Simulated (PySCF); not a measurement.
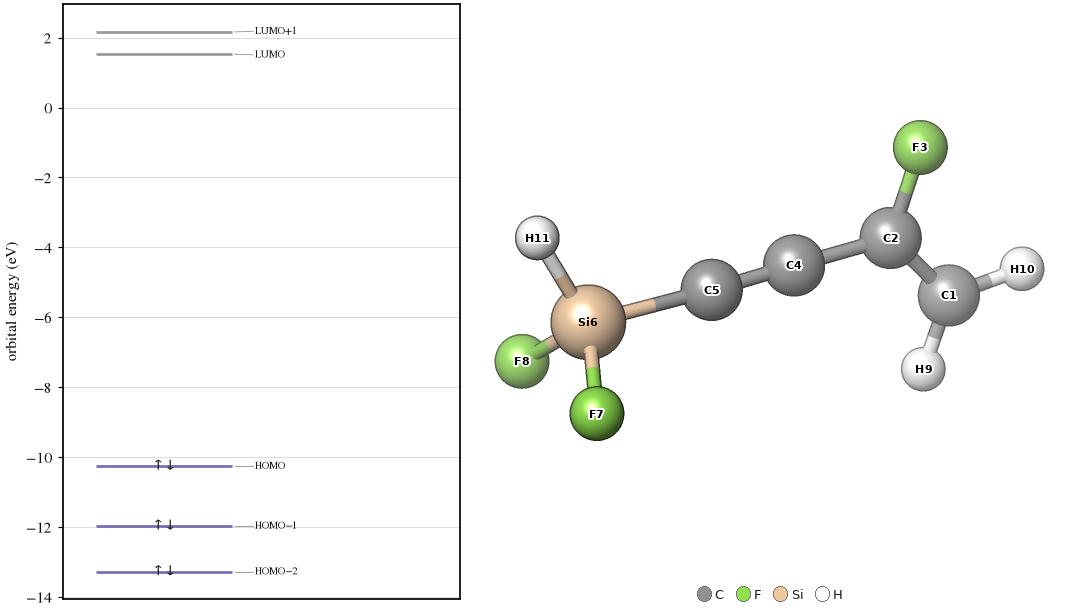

C₄H₃F₃Si, SMILES C=C(F)C#C[SiH](F)F. Hartree-Fock orbital energies near the frontier, HF/def2-SVPD, PySCF, at a PBE0-D3(BJ)/def2-SVP geometry (no frequency check), isolated molecule; empty levels in grey, levels within 0.03 eV side by side.

Question: Where do the frontier orbitals lie?

Answer: HOMO at −10.26 eV, LUMO at 1.53 eV, 11.79 eV apart.

Question: How far below the HOMO does the next level lie?

Answer: 1.71 eV.

Question: List the levels with the atoms that carry most of them (a dash for levels above zero or within 0.03 eV of another, where shares mean little).

Answer:
```tsv
orbital	energy (eV)	Löwdin shares
LUMO+1	2.16	–
LUMO	1.53	–
HOMO	−10.26	C1 27 %, C2 22 %, C5 22 %
HOMO−1	−11.97	C5 43 %, C4 42 %, Si6 5 %
HOMO−2	−13.28	C4 31 %, C5 24 %, C2 20 %
```

Caveats: empty levels above zero depend strongly on the basis.

Run time: the TDDFT HF/def2-SVPD run behind this (11 atoms in its input) took 33 s (wall time) on one thread of Arm Neoverse N1, with a peak memory of 0.74 GiB. The host was shared, so the time is rough.
